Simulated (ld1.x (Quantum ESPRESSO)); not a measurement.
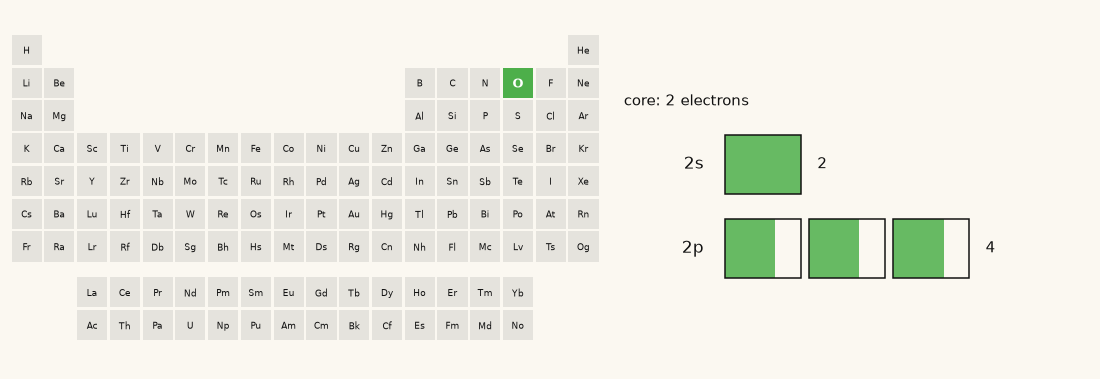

Left, the place of oxygen in the periodic table; right, the valence shells of the reference configuration: a box for each of the 2l + 1 orbitals, shaded by the share of the shell that is filled, with the electron count at the right.

**O: pseudopotential generation (part 1 of 2)**

System: oxygen (O, Z = 8), core [He], reference valence 2s2 2p4, valence charge 6.
Method: RRKJ potential, PBE, scalar-relativistic, made with ld1.x (Quantum ESPRESSO) 7.5.

Input:
```
 &input
   title='O', zed=8., rel=1, dft='PBE', iswitch=3,
   config='[He] 2s2 2p4 3d-2',
   nld=3, rlderiv=3.20, eminld=-4.0, emaxld=5.0, deld=0.02
 /
 &inputp
   pseudotype=2, tm=.false., lloc=1,
   nlcc=.false.,
   file_pseudopw='O.UPF', file_wfcaegen='ae.wfc', file_wfcncgen='nc.wfc', file_beta='beta', file_chi='chi'
 /
3
2S  1  0   2.00   0.00  0.75  0.75  0.0
3D  3  2  -2.00  -0.20  2.94  2.94  0.0
2P  2  1   4.00   0.00  2.20  2.20  0.0
 &test
   configts(1)='2s2 2p4'
 /
```

Input of the test run:
```
 &input
   title='O', zed=8., rel=1, dft='PBE', iswitch=2,
   config='[He] 2s2 2p4 3d-2'
 /
 &test
   file_pseudo='O.UPF', nconf=8,
   configts(1)='2s2 2p4',
   configts(2)='2s2 2p3',
   configts(3)='2s2 2p2',
   configts(4)='2s2 2p1',
   configts(5)='2s2 2p3.5',
   configts(6)='2s2 2p4.3',
   configts(7)='2s1 2p5',
   configts(8)='2s0 2p6'
 /
```

Hardware: 1 CPU thread, shared host.

Launched with:
```bash
ld1.x < O.in > O.out
```

The program's output:
```
     Program LD1 v.7.5
     --------------------------- All-electron run ----------------------------

     O
     scalar relativistic calculation

     atomic number is  8.00
     dft =PBE   lsd =0 sic =0 latt =0  beta=0.20 tr2=1.0E-14
     Exchange-correlation= PBE
                           (   1   4   3   4   0   0   0)
     mesh =1095 r(mesh) =  99.04343 a.u. xmin = -7.00 dx = 0.01250
     1 Ry =  13.60569312 eV, c = 137.03599908

     n l     nl                  e(Ry)          e(Ha)          e(eV)
     1 0     1S 1( 2.00)       -37.8295       -18.9148      -514.6969
     2 0     2S 1( 2.00)        -1.7611        -0.8806       -23.9616
     2 1     2P 1( 4.00)        -0.6637        -0.3319        -9.0308

     final scf error:  9.7E-15 reached in  23 iterations

     Etot =    -150.004152 Ry,     -75.002076 Ha,   -2040.910458 eV

     Ekin =     149.791567 Ry,      74.895784 Ha,    2038.018097 eV
     Encl =    -356.113718 Ry,    -178.056859 Ha,   -4845.173959 eV
     Eh   =      72.868749 Ry,      36.434374 Ha,     991.429835 eV
     Exc  =     -16.550750 Ry,      -8.275375 Ha,    -225.184431 eV

     normalization and overlap integrals

     s(1S/1S) =  1.000000  <r> =   0.1995  <r2> =    0.0538  r(max) =   0.1298
     s(2S/2S) =  1.000000  <r> =   1.1394  <r2> =    1.5805  r(max) =   0.8677
     s(2P/2P) =  1.000000  <r> =   1.2657  <r2> =    2.1375  r(max) =   0.8151

     ------------------------ End of All-electron run ------------------------

     --------------------- Generating NC pseudopotential ---------------------

      Generating local pot.: lloc=1, matching radius rcloc =   2.2000

      Wfc   2S  rcut= 0.756  Estimated cut-off energy=      213.24 Ry
      This function has    0 nodes for 0 < r <    0.756

      Wfc   3D  rcut= 2.917  Estimated cut-off energy=       25.70 Ry
      This function has    0 nodes for 0 < r <    2.917

     ------------------- End of pseudopotential generation -------------------

     --------------------------- All-electron run ----------------------------

     O
     scalar relativistic calculation

     atomic number is  8.00
     dft =PBE   lsd =0 sic =0 latt =0  beta=0.20 tr2=1.0E-14
     Exchange-correlation= PBE
                           (   1   4   3   4   0   0   0)
     mesh =1095 r(mesh) =  99.04343 a.u. xmin = -7.00 dx = 0.01250
     1 Ry =  13.60569312 eV, c = 137.03599908

     n l     nl                  e(Ry)          e(Ha)          e(eV)
     1 0     1S 1( 2.00)       -37.8295       -18.9148      -514.6969
     2 0     2S 1( 2.00)        -1.7611        -0.8806       -23.9616
     2 1     2P 1( 4.00)        -0.6637        -0.3319        -9.0308

     final scf error:  9.7E-15 reached in  23 iterations

     Etot =    -150.004152 Ry,     -75.002076 Ha,   -2040.910458 eV

     Ekin =     149.791567 Ry,      74.895784 Ha,    2038.018097 eV
     Encl =    -356.113718 Ry,    -178.056859 Ha,   -4845.173959 eV
     Eh   =      72.868749 Ry,      36.434374 Ha,     991.429835 eV
     Exc  =     -16.550750 Ry,      -8.275375 Ha,    -225.184431 eV

     normalization and overlap integrals

     s(1S/1S) =  1.000000  <r> =   0.1995  <r2> =    0.0538  r(max) =   0.1298
     s(2S/2S) =  1.000000  <r> =   1.1394  <r2> =    1.5805  r(max) =   0.8677
     s(2P/2P) =  1.000000  <r> =   1.2657  <r2> =    2.1375  r(max) =   0.8151

     ------------------------ End of All-electron run ------------------------

     Computing logarithmic derivative in   3.20377

       Warning: n=1, l=0 expected 0 nodes, found 1
       Setting wfc to zero for this iteration
       (This warning will only be printed once per wavefunction)

     Computing logarithmic derivative in   3.20377
     Computing the partial wave expansion
     R is outside the sphere for l=    0 j= 0.00
       no projector for channel:   1
     R is outside the sphere for l=    2 j= 0.00

     ---------------------- Testing the pseudopotential ----------------------

     O
     scalar relativistic calculation

     atomic number is  8.00   valence charge is  6.00
     dft =PBE   lsd =0 sic =0 latt =0  beta=0.20 tr2=1.0E-14
     mesh =1095 r(mesh) =  99.04343 xmin = -7.00 dx = 0.01250

     n l     nl             e AE (Ry)        e PS (Ry)    De AE-PS (Ry)
     1 0     2S   1( 2.00)       -1.76114       -1.76114       -0.00000
     2 1     2P   1( 4.00)       -0.66375       -0.66375        0.00000

     eps = 2.0E-15  iter = 28

     Etot =    -150.004152 Ry,     -75.002076 Ha,   -2040.910458 eV
     Etotps =   -30.499676 Ry,     -15.249838 Ha,    -414.969229 eV

     Ekin =      18.253331 Ry,       9.126666 Ha,     248.349223 eV
     Encl =     -72.007712 Ry,     -36.003856 Ha,    -979.714831 eV
     Ehrt =      26.173395 Ry,      13.086698 Ha,     356.107184 eV
     Ecxc =      -6.313947 Ry,      -3.156973 Ha,     -85.905621 eV
     Epseu=       3.395256 Ry,       1.697628 Ha,      46.194816 eV

     ---------------------- End of pseudopotential test ----------------------
```

Output of the test run (extracts):
```
     ---------------------- Testing the pseudopotential ----------------------

     O
     scalar relativistic calculation

     atomic number is  8.00   valence charge is  6.00
     dft =PBE   lsd =0 sic =0 latt =0  beta=0.20 tr2=1.0E-14
     mesh =1095 r(mesh) =  99.04343 xmin = -7.00 dx = 0.01250

     n l     nl             e AE (Ry)        e PS (Ry)    De AE-PS (Ry)
     1 0     2S   1( 2.00)       -1.76114       -1.76114       -0.00000
     2 1     2P   1( 4.00)       -0.66375       -0.66375        0.00000

     eps = 8.1E-15  iter = 23

     Etot =    -150.004152 Ry,     -75.002076 Ha,   -2040.910457 eV
     Etotps =   -30.499676 Ry,     -15.249838 Ha,    -414.969233 eV

     Ekin =      18.253331 Ry,       9.126666 Ha,     248.349221 eV
     Encl =     -72.007712 Ry,     -36.003856 Ha,    -979.714835 eV
     Ehrt =      26.173395 Ry,      13.086698 Ha,     356.107186 eV
     Ecxc =      -6.313947 Ry,      -3.156973 Ha,     -85.905622 eV
     Epseu=       3.395256 Ry,       1.697628 Ha,      46.194817 eV

     ---------------------- End of pseudopotential test ----------------------

     ---------------------- Testing the pseudopotential ----------------------

     O
     scalar relativistic calculation

     atomic number is  8.00   valence charge is  6.00
     dft =PBE   lsd =0 sic =0 latt =0  beta=0.20 tr2=1.0E-14
     mesh =1095 r(mesh) =  99.04343 xmin = -7.00 dx = 0.01250

     n l     nl             e AE (Ry)        e PS (Ry)    De AE-PS (Ry)
     1 0     2S   1( 2.00)       -2.91523       -2.92556        0.01034  !
     2 1     2P   1( 3.00)       -1.79705       -1.78388       -0.01317  !

     eps = 9.6E-15  iter = 18

     Etot =    -148.796508 Ry,     -74.398254 Ha,   -2024.479622 eV
     Etotps =   -29.294906 Ry,     -14.647453 Ha,    -398.577506 eV
     dEtot_ae =       1.207644 Ry
     dEtot_ps =       1.204770 Ry,   Delta E=       0.002874 Ry

     Ekin =      16.391112 Ry,       8.195556 Ha,     223.012444 eV
     Encl =     -63.651031 Ry,     -31.825515 Ha,    -866.016393 eV
     Ehrt =      19.663551 Ry,       9.831775 Ha,     267.536237 eV
     Ecxc =      -5.381554 Ry,      -2.690777 Ha,     -73.219777 eV
     Epseu=       3.683016 Ry,       1.841508 Ha,      50.109983 eV

     ---------------------- End of pseudopotential test ----------------------

     ---------------------- Testing the pseudopotential ----------------------

     O
     scalar relativistic calculation

     atomic number is  8.00   valence charge is  6.00
     dft =PBE   lsd =0 sic =0 latt =0  beta=0.20 tr2=1.0E-14
     mesh =1095 r(mesh) =  99.04343 xmin = -7.00 dx = 0.01250

     n l     nl             e AE (Ry)        e PS (Ry)    De AE-PS (Ry)
     1 0     2S   1( 2.00)       -4.28836       -4.27230       -0.01606  !
     2 1     2P   1( 2.00)       -3.17823       -3.08816       -0.09008  !

     eps = 8.5E-15  iter = 20

     Etot =    -146.327963 Ry,     -73.163981 Ha,   -1990.893355 eV
     Etotps =   -26.871113 Ry,     -13.435556 Ha,    -365.600117 eV
     dEtot_ae =       3.676189 Ry
     dEtot_ps =       3.628563 Ry,   Delta E=       0.047626 Ry

     Ekin =      13.473895 Ry,       6.736948 Ha,     183.321683 eV
     Encl =     -53.486955 Ry,     -26.743478 Ha,    -727.727100 eV
     Ehrt =      13.394680 Ry,       6.697340 Ha,     182.243907 eV
     Ecxc =      -4.285684 Ry,      -2.142842 Ha,     -58.309700 eV
     Epseu=       4.032951 Ry,       2.016475 Ha,      54.871093 eV

     ---------------------- End of pseudopotential test ----------------------

     ---------------------- Testing the pseudopotential ----------------------

     O
     scalar relativistic calculation

     atomic number is  8.00   valence charge is  6.00
     dft =PBE   lsd =0 sic =0 latt =0  beta=0.20 tr2=1.0E-14
     mesh =1095 r(mesh) =  99.04343 xmin = -7.00 dx = 0.01250

     n l     nl             e AE (Ry)        e PS (Ry)    De AE-PS (Ry)
     1 0     2S   1( 2.00)       -5.84242       -5.74242       -0.09999  !
     2 1     2P   1( 1.00)       -4.77428       -4.51389       -0.26039  !

     eps = 9.1E-15  iter = 36

     Etot =    -142.368669 Ry,     -71.184335 Ha,   -1937.024424 eV
     Etotps =   -23.078249 Ry,     -11.539124 Ha,    -313.995572 eV
     dEtot_ae =       7.635483 Ry
     dEtot_ps =       7.421427 Ry,   Delta E=       0.214055 Ry

     Ekin =       9.641694 Ry,       4.820847 Ha,     131.181933 eV
     Encl =     -41.994881 Ry,     -20.997441 Ha,    -571.369466 eV
     Ehrt =       7.979091 Ry,       3.989546 Ha,     108.561069 eV
     Ecxc =      -3.123628 Ry,      -1.561814 Ha,     -42.499124 eV
     Epseu=       4.419475 Ry,       2.209737 Ha,      60.130017 eV

     ---------------------- End of pseudopotential test ----------------------

     ---------------------- Testing the pseudopotential ----------------------

     O
     scalar relativistic calculation

     atomic number is  8.00   valence charge is  6.00
     dft =PBE   lsd =0 sic =0 latt =0  beta=0.20 tr2=1.0E-14
     mesh =1095 r(mesh) =  99.04343 xmin = -7.00 dx = 0.01250

     n l     nl             e AE (Ry)        e PS (Ry)    De AE-PS (Ry)
     1 0     2S   1( 2.00)       -2.30727       -2.31516        0.00790  !
     2 1     2P   1( 3.50)       -1.19639       -1.19528       -0.00111

     eps = 7.6E-15  iter = 29

     Etot =    -149.542165 Ry,     -74.771082 Ha,   -2034.624804 eV
     Etotps =   -30.037607 Ry,     -15.018804 Ha,    -408.682467 eV
     dEtot_ae =       0.461987 Ry
     dEtot_ps =       0.462069 Ry,   Delta E=      -0.000082 Ry

     Ekin =      17.464616 Ry,       8.732308 Ha,     237.618209 eV
     Encl =     -68.098003 Ry,     -34.049001 Ha,    -926.520525 eV
     Ehrt =      22.943322 Ry,      11.471661 Ha,     312.159801 eV
     Ecxc =      -5.876076 Ry,      -2.938038 Ha,     -79.948085 eV
     Epseu=       3.528533 Ry,       1.764266 Ha,      48.008133 eV

     ---------------------- End of pseudopotential test ----------------------

     ---------------------- Testing the pseudopotential ----------------------

     O
     scalar relativistic calculation

     atomic number is  8.00   valence charge is  6.00
     dft =PBE   lsd =0 sic =0 latt =0  beta=0.20 tr2=1.0E-14
     mesh =1095 r(mesh) =  99.04343 xmin = -7.00 dx = 0.01250

     n l     nl             e AE (Ry)        e PS (Ry)    De AE-PS (Ry)
     1 0     2S   1( 2.00)       -1.46858       -1.46335       -0.00523  !
     2 1     2P   1( 4.30)       -0.38148       -0.37954       -0.00194

     eps = 6.9E-15  iter = 47

     Etot =    -150.160161 Ry,     -75.080080 Ha,   -2043.033064 eV
     Etotps =   -30.655427 Ry,     -15.327714 Ha,    -417.088339 eV
     dEtot_ae =      -0.156009 Ry
     dEtot_ps =      -0.155751 Ry,   Delta E=      -0.000257 Ry

     Ekin =      18.580513 Ry,       9.290257 Ha,     252.800765 eV
     Encl =     -74.041078 Ry,     -37.020539 Ha,   -1007.380179 eV
     Ehrt =      28.015705 Ry,      14.007852 Ha,     381.173082 eV
     Ecxc =      -6.540093 Ry,      -3.270047 Ha,     -88.982499 eV
     Epseu=       3.329525 Ry,       1.664762 Ha,      45.300493 eV

     ---------------------- End of pseudopotential test ----------------------
```

(Continued in part 2.) Outcome of the run: generated; ld1.x warns of wrong node counts.

The run behind this took 0.78 s of wall time on one thread (processor not recorded).
